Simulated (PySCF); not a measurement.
**C$_{6}$H$_{8}$NSi (SMILES C=CC1=NCC([SiH2])=C1) (doublet): density, localisation and related maps**

The calculation's input:

```
{"job": {"kind": "epr", "basis": "pcH-1"}, "charge": 0, "multiplicity": 2}
C     -3.075690     0.217922     0.130891
C     -2.170985    -0.686204     0.486255
C     -0.738034    -0.548606     0.313785
N      0.068307    -1.498480     0.701043
C      1.405473    -1.092952     0.406316
C      1.301884     0.281447    -0.230973
Si     2.698103     1.275381    -0.803270
C     -0.044628     0.564096    -0.263838
H     -2.805278     1.154530    -0.327324
H     -4.128253     0.054118     0.288823
H     -2.471077    -1.618594     0.944697
H      1.868919    -1.827113    -0.261258
H      1.995002    -1.083760     1.328853
H      4.056101     0.791450    -0.639009
H      2.531020     2.567700    -1.438649
H     -0.498463     1.458009    -0.647753
```

Launched as:

```sh
OMP_NUM_THREADS=1 python probes_run.py task.json out
```

Geometry: GFN2-xTB.

Computed with UKS B3LYP, pcH-1 on C H N Si, non-relativistic, mean-field spin-orbit, GIAO in PySCF.

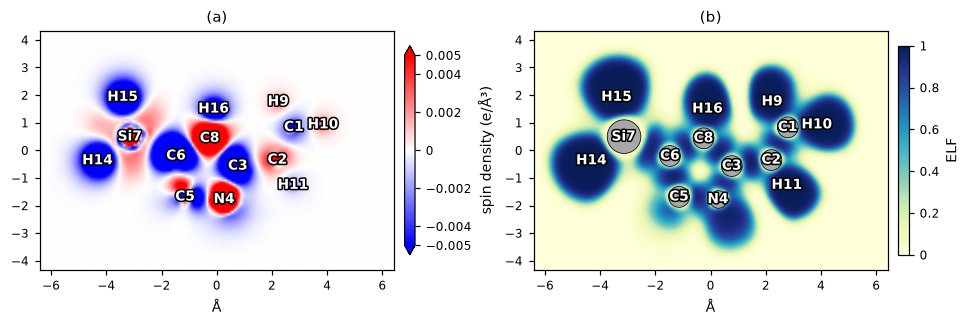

Figure 1. (a) spin density (α minus β); (b) ELF on the plane of atoms C5, C6 and C8. Grey discs cover the atomic cores in the ELF map.

### What does the map show?

The plane passes through C, N, Si and H nuclei. C–N (1.30 Å): the ELF peaks at about 0.90 between the atoms; a covalent bond. C–C (1.33 Å): the ELF peaks at about 0.95 between the atoms; a multiple bond. C–Si (1.81 Å): the ELF peaks at about 0.95 between the atoms (a shared electron pair). C–H (1.07 Å): the ELF climbs to about 1 towards the hydrogen, as it does in any bond to H: an ordinary covalent bond to hydrogen. C–C (1.38 Å): the ELF peaks at about 0.95 between the atoms (a covalent bond). The ELF also peaks beside N4, away from the bonds: non-bonding electrons, paired or unpaired. The unpaired spin (1 electron) lies mostly on Si7 (about 0.7), C8 (about 0.2) and N4 (about 0.1), in electrons by Hirshfeld's partition.

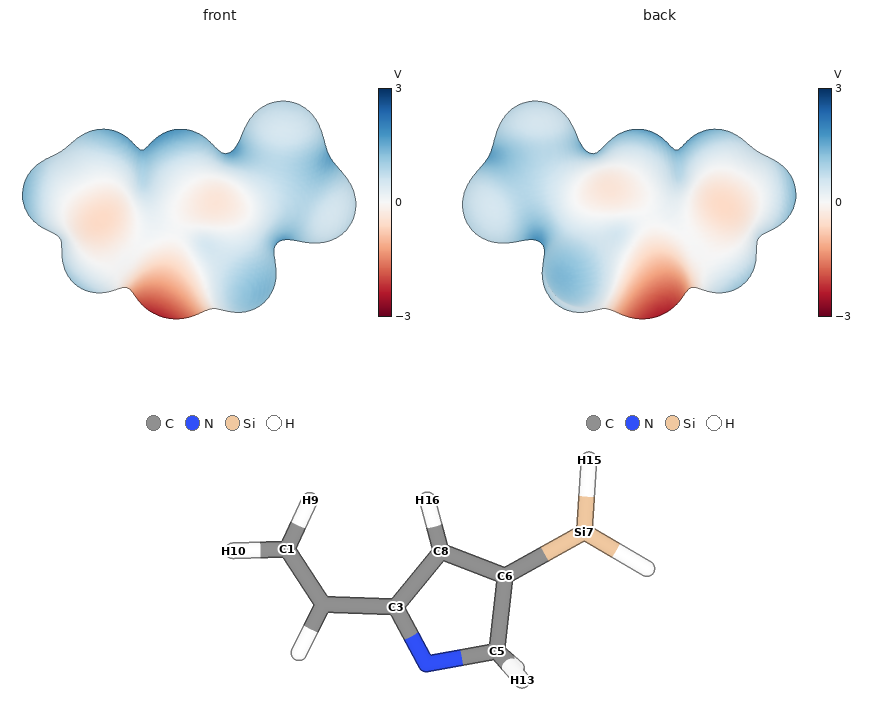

Figure 2. The electrostatic potential painted on the density surface at 0.004 e/bohr³, seen from the front and from behind; red is negative and blue positive. The bare structure is drawn below in the same view.

### Describe the electrostatic potential map.

The most negative region (about −2.3 V) lies over N4, the most positive (about +1.6 V) over Si7 and H16. N4 is a likely acceptor of a hydrogen bond.

Run time: the PySCF run behind this (16 atoms in its input) took 1.8 min on one thread of Arm Neoverse V1, with a peak memory of 0.96 GiB. The host was shared with other jobs.
